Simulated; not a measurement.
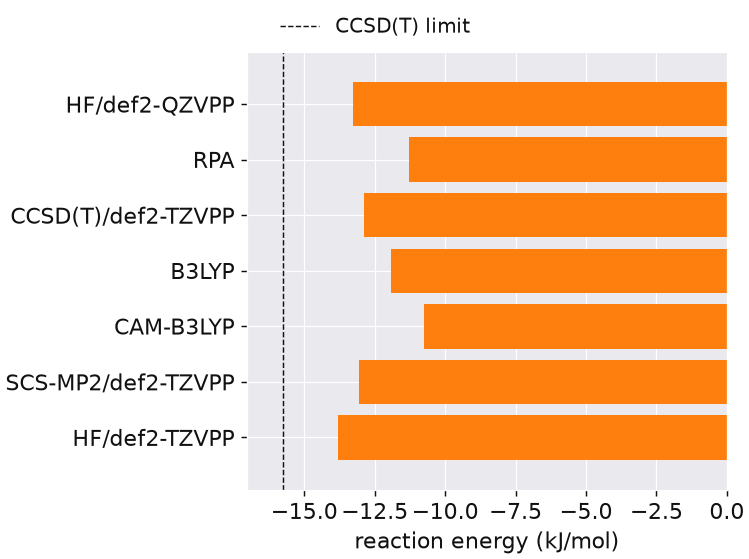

Electronic reaction energy of SnH₂Cl₂ ([Cl][SnH2][Cl]) + HBr (Br) → SnH₂BrCl ([Cl][SnH2][Br]) + HCl (Cl) (SMILES in brackets) at several levels (functionals in def2-TZVPP unless a basis is named), isolated molecules at PBE0-D4 triple-zeta geometries, minima by their frequencies, no zero-point or thermal terms. The line is frozen-core CCSD(T) at the basis limit (MP2 extrapolated from triple and quadruple zeta, plus CCSD(T) less MP2 in a smaller set). RPA holds a correlation term that converges slowly with the basis, so part of the distance to the limit is basis error. The distance of CCSD(T)/def2-TZVPP and SCS-MP2/def2-TZVPP to the limit includes basis error. Core potentials past Kr.

Q: What range do the values span, the line included?

A: From −15.8 kJ/mol (CCSD(T) limit) to −10.8 kJ/mol (CAM-B3LYP).

Q: Give the values.

A:
| level | kJ/mol | less CCSD(T) limit |
| --- | --- | --- |
| HF/def2-QZVPP | −13.3 | 2.5 |
| RPA | −11.3 | 4.5 |
| CCSD(T)/def2-TZVPP | −12.9 | 2.9 |
| B3LYP | −11.9 | 3.9 |
| CAM-B3LYP | −10.8 | 5.0 |
| SCS-MP2/def2-TZVPP | −13.0 | 2.7 |
| HF/def2-TZVPP | −13.8 | 2.0 |
| CCSD(T) limit | −15.8 | 0.0 |

Known limits of this run: no scalar relativity up to krypton; outer-core shells are correlated without core-valence functions, which makes the correlated values less sure; spin-orbit coupling is left out, and with Sn it can shift these values.
